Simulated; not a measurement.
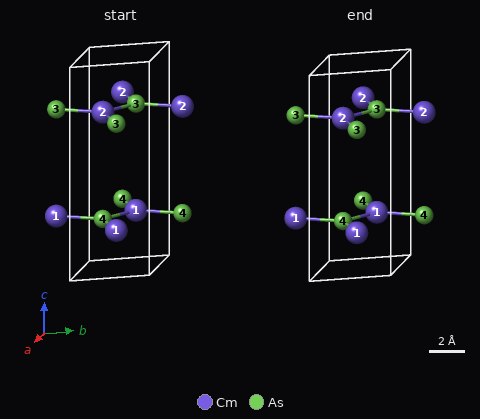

The structure of a crystal of CmAs (built on the hBN type) before (left) and after (right) a relaxation, at one scale.

The picture is a ball-and-stick view of the cell of the calculation, seen slightly off an axis.

Case: volume 62.138 Å^3/atom.

Level of theory: DFT PBE+U, scalar-relativistic, plane waves, PAW. (plane-wave cutoff 420 eV; k-point mesh 8 × 8 × 4; occupations gaussian; smearing width 0.05 eV; U Cm 4.0 eV; collinear spin; cell relaxed at fixed volume; force threshold 0.04 eV/Å; at most 40 steps)

Q: Describe what moved and what it gained.

A: The energy falls by 15.3 meV per atom in 1 accepted move (2 points after the start). All forces vanish by symmetry, so only the cell relaxes. Pressure: 1.04 GPa at the start and −0.39 GPa at the end. The SCF was repeated once at an unchanged geometry on a basis and grid sized afresh for the cell, which shifted the energy by less than 0.05 meV per atom at most. No atom moves by more than 0.005 Å relative to the cell. The drawn cell changes at constant volume: a = b 4.763 → 4.851 Å (+1.9 %), c 12.653 → 12.195 Å (−3.6 %). Among the contacts that change: Cm1–As4 2.750 → 2.801 Å. The space group stays P6_3/mmc (No. 194). The run may lie on a higher electronic state than the lowest, so the end point isn't shown to be the ground-state structure.

The PBE+U fixed-volume relaxation behind this (4 atoms in its input) took 3.8 min of wall time on 2 threads (processor not recorded). The program was a development build.
